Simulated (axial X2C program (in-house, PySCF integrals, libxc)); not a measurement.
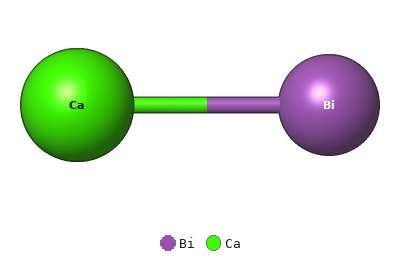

**Figure 1.** The molecule at the reference distance of 3.001 Å.

## Relativistic diatomic calculation for BiCa

BiCa, single determinant with M_S = 1/2 and |Λ| = 0 (not the lowest found). Computed at this level: PBE0, spin-free X2C-1e, Bi dyall-cv3z, Ca dyall-cv3z (cores contracted) (axial X2C program (in-house, PySCF integrals, libxc)).

## The input
```
{"zs": [83, 20], "q": 0, "bas": ["dyall-cv3z", "dyall-cv3z"], "levels": ["PBE0", "HF", "TPSSh"], "cc": true, "r0": 3.22, "thr": -1.0, "nmax": 90, "npts": 10, "nst": 2, "ntry": 6}
```

The line is the task of a batch: nuclear charges, charge, bases, the levels to run, a first guess of the distance and further settings. This report covers PBE0 without spin-orbit coupling. The log is that of the reference distance 3.001 Å, started from orbitals converged before.

Hardware: 1 thread of Arm Neoverse V1, 24 GiB of memory available, shared host.

Launched within a batch (the task file carries these settings):
```bash
python <driver script> task.json out
```

## Output
```
spin-free X2C-1e  PBE0
basis functions 260  fitting functions 1200  grid points 5804
iter        total energy     max residual
   1     -22215.721305742     2.67e-05
   2     -22215.721305771     1.51e-05
   3     -22215.721305779     1.32e-05
converged
one-electron -30957.81284973  Coulomb 8889.10847755  exact exchange -108.27391621  xc functional -331.45683615  nuclear repulsion 292.71381877
```

## The points of the curve

| R (Å) | E (hartree) | dipole (D; origin at the first atom, positive when the second is positive) | highest filled (eV) | lowest empty (eV) |
| --- | --- | --- | --- | --- |
| 2.911 | −22215.718554 | 2.78 | −3.94 | −2.74 |
| 3.001 | −22215.721306 | 2.95 | −3.98 | −2.65 |
| 3.106 | −22215.722529 | 3.17 | −4.02 | −2.56 |
| 3.211 | −22215.722144 | 3.41 | −4.05 | −2.48 |
| 3.346 | −22215.719965 | 3.71 | −4.09 | −2.39 |

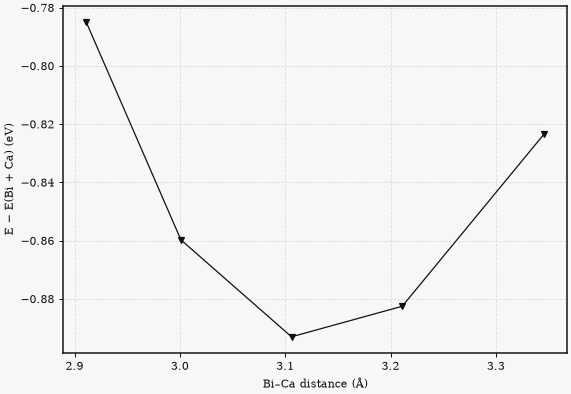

**Figure 2.** Energy at 5 bond lengths, for one set of occupations held fixed; the line joins the points. A polynomial of degree 3 through 5 points gives rₑ = 3.129 Å, ωₑ = 172.8 cm⁻¹ and Bₑ = 0.05133 cm⁻¹. The minimum lies 0.89 eV below Bi + Ca, each computed as one determinant at the same level.

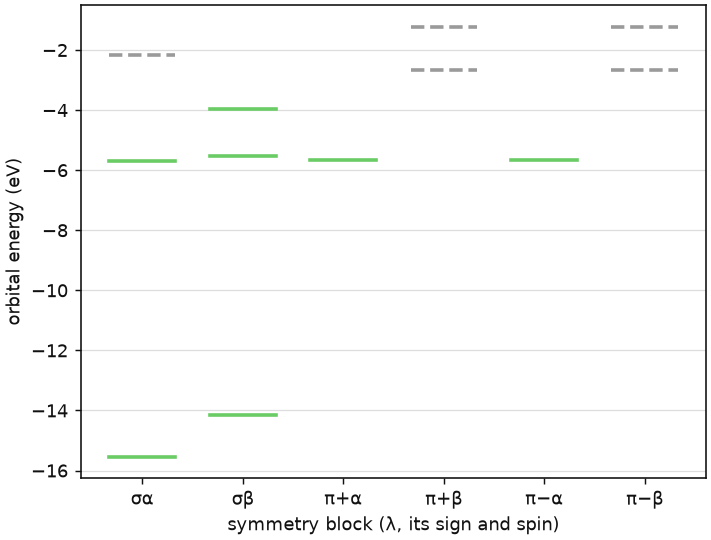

**Figure 3.** Orbital energies near the frontier at 3.00 Å, filled (solid) and empty (dashed); a label such as π−α means λ = −1 and α spin. The highest filled orbital (σβ; 44 % Ca s, 26 % Ca p) lies at −3.98 eV, the lowest empty one (π+β; 74 % Bi p, 14 % Ca p) at −2.65 eV.

## Key numbers

```
                    quantity                 value
                     outcome             converged
              bond length rₑ               3.129 Å
                          ωₑ            172.8 cm⁻¹
       energy at the minimum  −22215.72257 hartree
   depth below the fragments               0.89 eV
largest ⟨S²⟩ along the curve                  1.76
                   wall time                  14 s
                 peak memory              0.66 GiB
```

## Remarks

⟨S²⟩ reaches 1.76 where a pure state of this multiplicity has 0.75, so the determinant is spin-contaminated. Limits: 5 of the 10 points asked for were kept.
